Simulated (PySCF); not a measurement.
**C₅H₅N: NMR shielding calculation**

The run: NMR shielding calculation of C₅H₅N, SMILES CC1(C#N)C=C1. Method and program: GIAO B3LYP/pcSseg-1 NMR shielding, non-relativistic, gas phase (PySCF 2.14.0).

The geometry comes from this level: GFN2-xTB, MD frame at 7350 fs, 500 K. Figures and captions count atoms from 1; the log counts them from 0 in places.

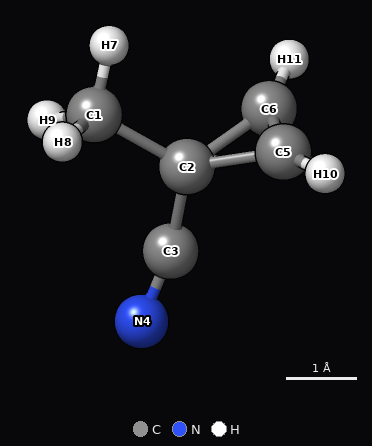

**Figure 1.** The input geometry (ball-and-stick view, seen at a tilt; atoms are numbered from 1 in the order of the input). Bond lengths as drawn: C–C 1.30 to 1.60 Å, C–H 1.04 to 1.11 Å and C–N 1.14 Å.

### Key numbers

```tsv
quantity	value
outcome	converged
total energy	−248.144111 hartree
HOMO	−7.99 eV
LUMO	−1.09 eV
dipole moment	4.43 D
isotropic shielding, C	55.8 to 173.4 ppm
isotropic shielding, N	−31.0 ppm
isotropic shielding, H	24.4 to 32.3 ppm
hardware	1 CPU thread, shared host
wall time	8.1 s
peak memory	0.59 GiB
```

### The input
```
{"job": {"kind": "nmr", "xc": "B3LYP", "basis": "pcSseg-1", "pop": false}, "charge": 0, "multiplicity": 1}
C      6.681894    -2.564692     1.038156
C      5.325706    -3.398281     0.879496
C      4.709205    -3.249754    -0.376140
N      4.305155    -2.815655    -1.345967
C      4.451472    -3.877815     2.038479
C      5.222878    -4.788262     1.516219
H      7.224207    -2.927595     1.849090
H      6.552466    -1.490850     1.253025
H      7.223343    -2.740480     0.087711
H      3.698293    -3.561321     2.678442
H      5.666239    -5.758523     1.532178
```

The first line tells a small driver script what to run in PySCF; the rest is the geometry in Å.

Command:
```bash
OMP_NUM_THREADS=1 python <driver script> task.json out
```

### Log
```
coarse grid: 9592 points
cycle   1  E = -248.0350778053  dE =  8.869e-01  |g| = 4.839e-01  |ddm| = 3.083e+00
cycle   2  E = -247.8852762234  dE =  1.498e-01  |g| = 9.621e-01  |ddm| = 1.326e+00
cycle   3  E = -248.0874571487  dE = -2.022e-01  |g| = 1.738e-01  |ddm| = 9.032e-01
cycle   4  E = -248.0944760452  dE = -7.019e-03  |g| = 3.301e-02  |ddm| = 1.686e-01
cycle   5  E = -248.0947086471  dE = -2.326e-04  |g| = 1.192e-02  |ddm| = 4.082e-02
cycle   6  E = -248.0947428379  dE = -3.419e-05  |g| = 1.828e-03  |ddm| = 1.163e-02
cycle   7  E = -248.0947433470  dE = -5.091e-07  |g| = 1.198e-03  |ddm| = 2.668e-03
final grid: 93896 points
cycle   8  E = -248.1441049852  dE = -2.551e-05  |g| = 4.954e-03  |ddm| = 1.963e-02
cycle   9  E = -248.1441002140  dE =  4.771e-06  |g| = 6.588e-03  |ddm| = 1.002e-02
cycle  10  E = -248.1441106601  dE = -1.045e-05  |g| = 1.649e-03  |ddm| = 6.152e-03
cycle  11  E = -248.1441113219  dE = -6.618e-07  |g| = 2.187e-04  |ddm| = 1.331e-03
cycle  12  E = -248.1441113284  dE = -6.549e-09  |g| = 1.391e-04  |ddm| = 2.429e-04
cycle  13  E = -248.1441113317  dE = -3.291e-09  |g| = 6.916e-05  |ddm| = 1.394e-04
cycle  14  E = -248.1441113328  dE = -1.060e-09  |g| = 5.877e-06  |ddm| = 5.899e-05
cycle  15  E = -248.1441113328  dE = -5.173e-12  |g| = 1.882e-06  |ddm| = 7.638e-06
```

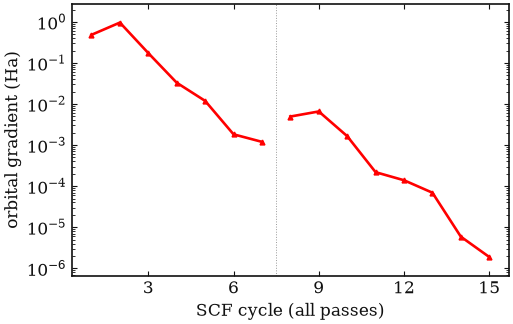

**Figure 2.** Convergence of the self-consistent field: orbital gradient against the SCF cycle. The dotted line marks the change from a coarse to the final integration grid. The first 7 cycles use a coarse grid, the final grid takes over at cycle 8, and the field converges after 15 cycles in all.

```
converged SCF energy = -248.1441113328

GIAO shielding tensors (ppm)
atom      isotropic    diamagn.    paramagn.     s11        s22        s33       span
  0 C      148.026     233.627     -85.601    114.917    143.308    185.852     70.934
  1 C      173.438     241.094     -67.656    131.521    135.525    253.269    121.749
  2 C       55.862     268.046    -212.184    -67.181    -58.859    293.627    360.809
  3 N      -31.022     347.649    -378.672   -201.441   -183.044    291.419    492.860
  4 C       58.595     235.186    -176.591    -75.962     82.799    168.947    244.909
  5 C       55.830     276.025    -220.195    -83.261     80.760    169.992    253.253
  6 H       32.324      25.143       7.182     28.518     30.420     38.036      9.518
  7 H       29.246      30.077      -0.830     25.880     27.446     34.414      8.534
  8 H       29.134      20.924       8.210     25.785     27.569     34.049      8.264
  9 H       24.870      30.124      -5.254     22.028     25.591     26.991      4.963
 10 H       24.380      36.630     -12.251     21.638     25.211     26.290      4.653
```

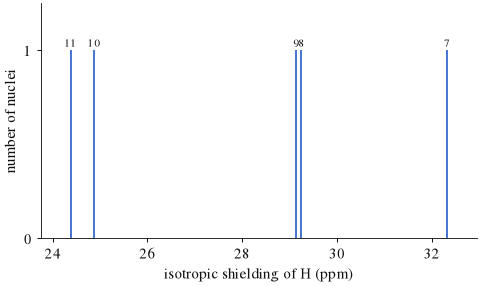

**Figure 3.** Isotropic shieldings of the hydrogen nuclei in this fixed geometry, labelled by atom number; shielding grows to the right, so chemical shift grows to the left. The least shielded is H11 (24.4 ppm), the most shielded H7 (32.3 ppm).

Hardware used: one thread of AMD EPYC 7B13. The machine was shared with other jobs.
